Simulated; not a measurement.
## Run report: Al₄P₄CO, single-point calculation

- system: Al₄P₄CO (slab, 10 atoms in the cell)
- method: DFT, PBE, dispersion d3bjatm, plane waves, PAW, PAW set soft_1, no spin polarisation

Figures and captions count atoms from 1; the log counts them from 0 in places.

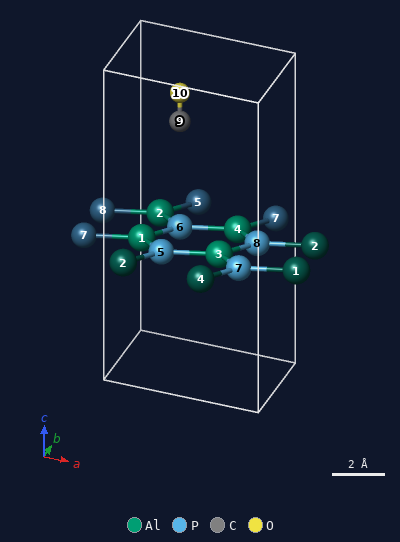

*The input geometry (ball-and-stick view of the cell of the calculation, with the vacuum cut short, seen slightly off an axis; neighbours outside the cell are drawn fainter; atoms are numbered from 1 in the order of the input). An atom can appear more than once, as a periodic image.*

Input file
```yaml
crystal:
  lattice:
    - [7.8526127485, -1.0e-10, 0.0]
    - [-3.9263063742, 6.8005621263, 0.0]
    - [0.0, 0.0, 16.6587552353]
  atoms:
    - { symbol: Al, position: [0.1666666667, 0.3333333333, 0.2406395423] }
    - { symbol: Al, position: [0.1666666667, 0.8333333333, 0.2406395423] }
    - { symbol: Al, position: [0.6666666667, 0.3333333333, 0.2406395423] }
    - { symbol: Al, position: [0.6666666667, 0.8333333333, 0.2406395423] }
    - { symbol: P, position: [0.3333333333, 0.1666666667, 0.2401139787] }
    - { symbol: P, position: [0.3333333333, 0.6666666667, 0.2401139787] }
    - { symbol: P, position: [0.8333333333, 0.1666666667, 0.2401139787] }
    - { symbol: P, position: [0.8333333333, 0.6666666667, 0.2401139787] }
    - { symbol: C, position: [0.3333333333, 0.6666666667, 0.4924638541] }
    - { symbol: O, position: [0.3333333333, 0.6666666667, 0.560645879] }
basis:
  ecutwfc: 420
kpoints:
  mp_grid: { grid: [6, 6, 1] }
hamiltonian:
  xc: pbe
  pseudopotentials: { kind: paw, paw: { folder: soft_1 } }
  dispersion: d3bjatm
scf:
  occupations: { method: gaussian, width: 0.05 }
output:
  forces: true
  eigenvalues: true
efield:
  axis: 3
  dipole_correction: true
  ramp_width: 0.04
```

Command:
```bash
dft run input.yaml --threads 1 --pin off --max-ram 3072MiB --backend cpu --events-out ev --progress --plain --runs-dir out
```

Output
```
Engine: dft, x86_64-unknown-linux-gnu
Pseudopotentials: kind: paw
Pseudopotential: Al, paw, valence charge 3, recommended cutoff 420 eV (normal), [file]
Pseudopotential: P, paw, valence charge 5, recommended cutoff 420 eV (normal), [file]
Pseudopotential: C, paw, valence charge 4, recommended cutoff 420 eV (normal), [file]
Pseudopotential: O, paw, valence charge 6, recommended cutoff 420 eV (normal), [file]
Functional definition: PBE
  parameter kappa = 0.804
  parameter beta = 0.06672455060314922
  exchange = pbe_x(kappa = kappa, mu = beta*pi^2/3)
  correlation = pbe_c(beta = beta)
Crystal: 10 atoms, lattice volume = 889.614 Å³
Basis set: ecut = 420 eV, 17329 PW (Γ), exchange–correlation on 108×108×240 points (8 copies of the dense FFT grid, shifted against one another)
Bands: 31, of which v1, the nominal top of the filled ones, is band 21 counted from 1 (20 counted from 0)
Symmetry: 6 space group operations
Space group: P3m1 (ITA 156), of the structure as read, at distance tolerance 9.6e-5 Å
k-points: 7 of 36 (time reversal used)
Non-local potential: Al, projectors of the file, l = 0: 2, l = 1: 2, l = 2: 1
Non-local potential: P, projectors of the file, l = 0: 2, l = 1: 2, l = 2: 1
Non-local potential: C, projectors of the file, l = 0: 2, l = 1: 2, l = 2: 1
Non-local potential: O, projectors of the file, l = 0: 2, l = 1: 2, l = 2: 1
PAW form: soft (Blöchl's): semilocal exchange-correlation on the pseudo side does not see the compensation charge
PAW one-centre angular grid: Al, 110 points (default); XC on 64 Gauss nodes
PAW one-centre angular grid: P, 110 points (default); XC on 64 Gauss nodes
PAW one-centre angular grid: C, 110 points (default); XC on 64 Gauss nodes
PAW one-centre angular grid: O, 110 points (default); XC on 64 Gauss nodes
Initial wavefunctions: pseudopotential atomic-orbital guess
Functional: x = pbe(κ = 0.804, μ = 0.2195149727645171), c = pbe(β = 0.06672455060314922)
SCF iter   1: F=—  HF=-5994.738875 eV  |F-HF|=—  |Δ(HF+E_count)|=         —  Δρ=3.10e-2  dr2=1.14e1  ethr=3.10e-3  p=0.000 e·Å  D=7.79e-8 V/Å  ΔV_dip=-0.00 eV  dr2_dipole=4.66e-4  V_vac-E_F(+/−)=5.99/5.99 eV  ⟨swp⟩=10.9  Hψ=1458  notcnv=0
efield: sawtooth ramp at fractional position 0.8804 (placed from the atoms, in the widest stretch of the axis that holds none; the zero of the levels goes with the place), width 0.0400; the density the first Hamiltonian is built on has a dipole p = 0.000 e·Å; the dipole correction subtracts the counter field D = 7.79e-8 V/Å, which shifts the + side's vacuum level by -0.00 eV against the − side's; the planar-averaged density in the ramp window peaks in size at 7.0e-5 e/Å³
preconditioner: auto → Resta (q_TF=auto, 1.640 Å⁻¹)  ε∞=1.8  [insulator: Δε(μ)=2.768 eV  Ē_g=8.659 eV  σ=0.050 eV  W_gap=1.00  n_scr=56 (ndim 8)  ℏωp=7.9 eV  f_vac=0.598  D(μ)=0.00/eV (n_scr^D=0)  ε∞_Penn≈1.8  vacuum switching on, ρ_ref=5.4e-3 e/Å³]
SCF iter   2: F=—  HF=-5991.595334 eV  |F-HF|=—  |Δ(HF+E_count)|=    3.14e0  Δρ=1.48e-2  dr2=1.52e0  ethr=3.10e-3  p=-0.048 e·Å  D=-9.69e-3 V/Å  ΔV_dip=0.16 eV  dr2_dipole=1.04e-2  V_vac-E_F(+/−)=4.94/4.78 eV  ⟨swp⟩=3.0  Hψ=530  notcnv=0  defer=15
SCF iter   3: F=—  HF=-5991.438943 eV  |F-HF|=—  |Δ(HF+E_count)|=   1.56e-1  Δρ=1.01e-2  dr2=8.64e-1  ethr=3.10e-3  p=0.108 e·Å  D=2.19e-2 V/Å  ΔV_dip=-0.37 eV  dr2_dipole=7.39e-3  V_vac-E_F(+/−)=4.13/4.49 eV  ⟨swp⟩=2.3  Hψ=475  notcnv=0  defer=13
SCF iter   4: F=—  HF=-5991.272530 eV  |F-HF|=—  |Δ(HF+E_count)|=   1.66e-1  Δρ=3.09e-3  dr2=5.89e-2  ethr=2.06e-3  p=0.031 e·Å  D=6.33e-3 V/Å  ΔV_dip=-0.11 eV  dr2_dipole=3.73e-4  V_vac-E_F(+/−)=4.22/4.32 eV  ⟨swp⟩=2.0  Hψ=468  notcnv=0  defer=13
SCF iter   5: F=—  HF=-5991.268176 eV  |F-HF|=—  |Δ(HF+E_count)|=   4.35e-3  Δρ=4.39e-4  dr2=1.65e-3  ethr=1.40e-4  p=0.046 e·Å  D=9.36e-3 V/Å  ΔV_dip=-0.16 eV  dr2_dipole=1.40e-9  V_vac-E_F(+/−)=4.07/4.22 eV  ⟨swp⟩=2.3  Hψ=375  notcnv=0  defer=13
SCF iter   6: F=—  HF=-5991.269037 eV  |F-HF|=—  |Δ(HF+E_count)|=   8.61e-4  Δρ=9.47e-5  dr2=1.11e-4  ethr=3.93e-6  p=0.045 e·Å  D=9.22e-3 V/Å  ΔV_dip=-0.15 eV  dr2_dipole=7.67e-6  V_vac-E_F(+/−)=4.04/4.19 eV  ⟨swp⟩=2.4  Hψ=364  notcnv=0  defer=10
SCF iter   7: F=—  HF=-5991.269118 eV  |F-HF|=—  |Δ(HF+E_count)|=   8.05e-5  Δρ=3.04e-5  dr2=2.86e-5  ethr=2.64e-7  p=0.049 e·Å  D=1.00e-2 V/Å  ΔV_dip=-0.17 eV  dr2_dipole=5.01e-6  V_vac-E_F(+/−)=4.03/4.20 eV  ⟨swp⟩=2.0  Hψ=316  notcnv=0  defer=10
SCF iter   8: F=—  HF=-5991.269005 eV  |F-HF|=—  |Δ(HF+E_count)|=   1.13e-4  Δρ=7.80e-6  dr2=5.53e-7  ethr=6.82e-8  p=0.047 e·Å  D=9.64e-3 V/Å  ΔV_dip=-0.16 eV  dr2_dipole=1.66e-8  V_vac-E_F(+/−)=4.03/4.19 eV  ⟨swp⟩=2.0  Hψ=270  notcnv=0  defer=10
SCF iter   9: F=-5991.269005 eV  HF=-5991.269005 eV  |F-HF|=4.50e-9  |Δ(HF+E_count)|=   4.71e-7  Δρ=1.62e-6  dr2=1.91e-8  ethr=2.38e-10  p=0.048 e·Å  D=9.66e-3 V/Å  ΔV_dip=-0.16 eV  dr2_dipole=7.76e-10  V_vac-E_F(+/−)=4.03/4.19 eV  ⟨swp⟩=18.1  Hψ=1565  notcnv=0
WARN: efield: at this solve's end the planar-averaged density reaches 1.47e-5 e/Å³ inside the ramp window [0.8204, 0.9804] (bound 1e-5 e/Å³); the window's nearer edge stands 4.33 Å from this solve's nearest atom along the axis. Its work functions, free energy, forces, stress, dipole, levels and responses can be off, and this figure does not tell by how much. A short vacuum, a low `basis.ecutwfc` or `basis.ecutrho_ratio` and negative occupations (`scf.occupations.method`) can put density there. See the manual's quickstart, § The vacuum guard
SCF 1 converged in 9 iterations: F = -5991.269005 eV  dr2 = 1.91e-8
  greatest PAW one-centre occupation: 0.893 electrons in one spin orbital (limit 2), on the O atom at site 9 (counted from 0), in its partial waves of l = 0
SCF converged after 9 iterations
Free energy (F): -5991.269005 eV
Harris-Foulkes:  -5991.269005 eV  (|F-HF|=4.50e-9)
Internal energy: -5991.269005 eV  (E = F + TS)
E sigma→0 (E₀):  -5991.269005 eV
Fermi energy:    -1.944542 eV
Dipole field:    D = 0.009644 V/Å  (p = 0.047414 e·Å, saw-weighted, corrected)
Work function:   Φ+ = 4.0319 eV   Φ− = 4.1924 eV
Levels:          The Fermi level and band energies are counted from a zero that moves with the ramp; work functions are not
Vacuum region:   at the solve's end the planar-averaged density reaches 1.47e-5 e/Å³ inside the ramp window [0.8204, 0.9804] (bound 1e-5 e/Å³)
--- Per-component energies (eV) ---
  E_band       = -365.113735
  E_kinetic    = 603.954504
  E_local      = -4839.251397  (includes V_loc(G=0)·N_el)
  E_nonlocal   = 250.356373
  E_hartree    = 2105.813267
  E_xc         = -551.620120
  E_vxc        = -496.524161  (∫ρ·V_xc dr)
  E_paw        = -4373.351548  (= ΣΔE_a)
  E_vpaw       = -95.886038  (= ΣTr[D̂ρ^β])
  E_aug_tail   = 0.000763  (compensation charges beyond the density's cutoff)
  E_efield     = 0.000229  (sawtooth field / dipole correction)
  E_vefield    = 0.609729  (∫n·V_field dr)
  E_ewald      = 813.900022
  E_disp       = -1.071098  (pairwise vdW)
  E_smearing   = -0.000000  (= −TS)
  E_closure    = 0.000000  (closes the sum)
  Σ components = -5991.269005   (vs F -5991.269005, Δ=0.00e0)
--- Forces (eV/Å), atoms counted from 1 ---
  atom   1  Al     0.00000000     0.03650823    -0.00118195
  atom   2  Al     0.03161705    -0.01825411    -0.00118195
  atom   3  Al     0.00000000    -0.00000000    -0.00405144
  atom   4  Al    -0.03161705    -0.01825411    -0.00118195
  atom   5  P     -0.00116319    -0.00067157     0.01267913
  atom   6  P     -0.00000000     0.00000000    -0.03294580
  atom   7  P      0.00116319    -0.00067157     0.01267913
  atom   8  P      0.00000000     0.00134314     0.01267913
  atom   9  C      0.00000000    -0.00000000     0.00087529
  atom  10  O      0.00000000    -0.00000000     0.00165270
  max |Σ_I F_I| component: 2.23e-5 eV/Å
--- Band table (eV; the first three rows and the last of 7) ---
  k-point 0: bands = ["-27.1563", "-13.7301", "-12.4276", "-12.4276", "-12.4041", "-12.0562", "-9.7090", "-9.7090", "-8.4090", "-8.3968", "-8.3968", "-6.9817", "-5.0698", "-5.0629", "-5.0629", "-5.0121", "-4.0624", "-4.0624", "-3.4383", "-3.4383", "-3.3946", "-0.7739", "-0.7684", "-0.7684", "-0.7211", "-0.5550", "-0.5550", "-0.5140", "0.0656", "0.0656", "1.2530"]
  k-point 1: bands = ["-27.1563", "-13.6676", "-12.5536", "-12.4356", "-12.4192", "-12.0562", "-9.7091", "-9.7090", "-8.3098", "-8.3013", "-8.1435", "-6.9812", "-5.3324", "-5.3280", "-5.0134", "-4.9442", "-4.5302", "-4.1529", "-3.6163", "-3.4546", "-3.4233", "-0.6918", "-0.4672", "-0.4378", "-0.3662", "-0.3238", "-0.3232", "-0.2576", "0.0716", "0.0914", "1.2834"]
  k-point 2: bands = ["-27.1563", "-13.4854", "-12.8618", "-12.4513", "-12.4357", "-12.0562", "-9.7093", "-9.7091", "-8.0816", "-8.0725", "-7.4682", "-6.9802", "-5.8380", "-5.8332", "-5.4992", "-4.8640", "-4.7436", "-4.3756", "-4.0165", "-3.4860", "-3.4562", "-0.4709", "-0.2822", "-0.2268", "-0.0645", "0.0622", "0.0971", "0.5840", "0.7429", "0.7464", "1.2654"]
  k-point 6: bands = ["-27.1563", "-13.0519", "-13.0513", "-13.0294", "-12.1994", "-12.0561", "-9.7093", "-9.7093", "-8.1816", "-6.9803", "-6.8391", "-6.8382", "-6.8323", "-6.6217", "-5.1541", "-5.1463", "-5.1380", "-4.2558", "-4.2546", "-4.2043", "-3.1159", "-0.4851", "-0.0590", "-0.0168", "0.9377", "0.9538", "0.9570", "1.1529", "1.1550", "1.1756", "1.4141"]
```

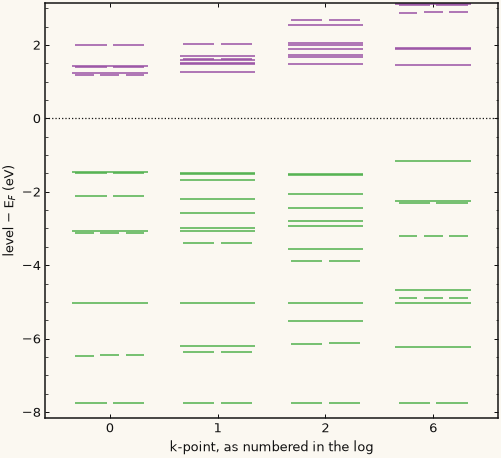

*Kohn–Sham levels near the Fermi level (dotted) at the few k-points that the log prints; levels within 0.02 eV of each other stand side by side.*

Among these points the highest filled and lowest empty levels are 2.34 eV apart, which is the gap on the mesh.

Key numbers

```json
{"quantity": "outcome", "value": "converged"}
{"quantity": "electrons treated", "value": "42"}
{"quantity": "free energy", "value": "−5991.2690 eV"}
{"quantity": "Fermi energy", "value": "−1.945 eV"}
{"quantity": "gap on the k-point mesh", "value": "2.34 eV"}
{"quantity": "largest force (length of the vector)", "value": "0.037 eV/Å"}
{"quantity": "hardware", "value": "1 thread of Intel Xeon (Granite Rapids), 64 GiB of memory available, shared host"}
{"quantity": "wall time", "value": "19 s"}
{"quantity": "peak memory", "value": "0.84 GiB"}
```

Settings chosen away from the usual ones: hamiltonian.dispersion set to d3bjatm (from d3bj). The program warns: the density in the vacuum is higher than it should be, so vacuum levels may be off.
